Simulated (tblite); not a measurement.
## C3H8Si (charge +1): frequency calculation

The run: frequency calculation of C3H8Si, charge +1, multiplicity 2, SMILES [CH2+][Si](C)C. Method and program: GFN2-xTB harmonic vibrations, gas phase (tblite 0.8.0).

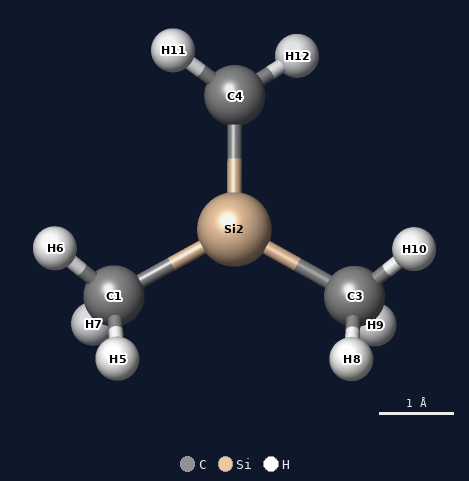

Fig. 1: The structure as given in the input (ball-and-stick view, seen on its broad side; atoms are numbered from 1 in the order of the input). Bond lengths as drawn: C–H 1.08 to 1.09 Å and C–Si 1.83 to 1.88 Å.

Input
```
{"job": {"kind": "ir", "xc": "GFN2-xTB", "basis": "xTB"}, "charge": 1, "multiplicity": 2}
C     -1.372270    -1.189808    -1.495364
Si    -0.557036    -0.642625     0.104912
C     -1.522240     0.232029     1.457695
C      1.221216    -1.004028     0.371385
H     -2.126050    -0.474411    -1.826235
H     -0.646255    -1.305640    -2.300616
H     -1.874585    -2.149778    -1.374325
H     -2.270720     0.909924     1.045952
H     -2.052595    -0.487055     2.082380
H     -0.872291     0.813360     2.112386
H      1.907533    -1.191034    -0.441849
H      1.665517    -1.045102     1.355507
```

The first line tells a small driver script what to run in tblite; the rest is the geometry in Å.

Run as:
```bash
OMP_NUM_THREADS=1 python <driver script> task.json out
```

The program's output
```
mode    cm-1     km/mol
  1     -36.1      0.00
  2      31.3      0.00
  3      91.5      1.55
  4     157.7      8.79
  5     164.5     10.34
  6     212.6      3.16
  7     618.2     61.30
  8     671.2      3.64
  9     701.7     18.42
 10     765.1      0.34
 11     792.3      2.83
 12     825.6     36.85
 13     833.1    122.30
 14     872.6    199.67
 15     933.6    140.60
 16    1324.9     38.56
 17    1348.3     79.35
 18    1354.0     10.43
 19    1396.9      3.22
 20    1400.4      4.89
 21    1404.6     24.30
 22    1407.0     15.40
 23    3001.0     12.29
 24    3002.8      4.19
 25    3004.3      2.44
 26    3004.9      3.88
 27    3010.6     24.22
 28    3012.8      8.86
 29    3051.0     42.09
 30    3092.3      5.22
ZPE 248.363  H(298)-E 271.780  G(298)-E 164.124 kJ/mol  S 361.08 J/(mol K)
```

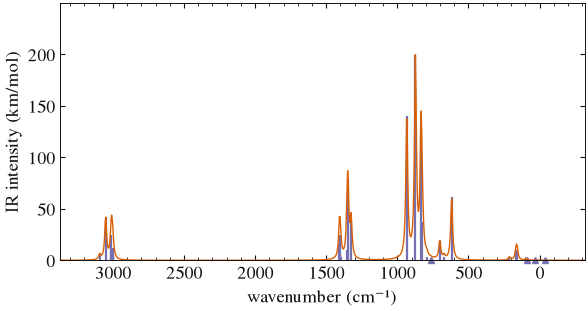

Fig. 2: Harmonic infrared spectrum, unscaled: sticks (degenerate modes added up, dark ones marked on the axis) with a Lorentzian envelope of 16 cm⁻¹ full width, scaled to the tallest stick; imaginary modes are drawn at negative wavenumbers. 30 modes from 36i to 3092 cm⁻¹, 1 imaginary beyond 8i (36i cm⁻¹): not a clean minimum; so soft a mode can be a shallow saddle, an incomplete relaxation or noise of the force constants. The strongest line is at 873 cm⁻¹ (200 km/mol).

Key numbers

- outcome: converged
- total energy: −318.6174 eV
- zero-point energy: 59.3600 kcal/mol
- hardware: 1 CPU thread, shared host
- peak memory: 0.41 GiB

Run time: the GFN2-xTB harmonic vibrations run behind this (12 atoms in its input) needed 0.28 s (wall time) on one thread of Arm Neoverse V1. The machine was shared, so the time is rough.
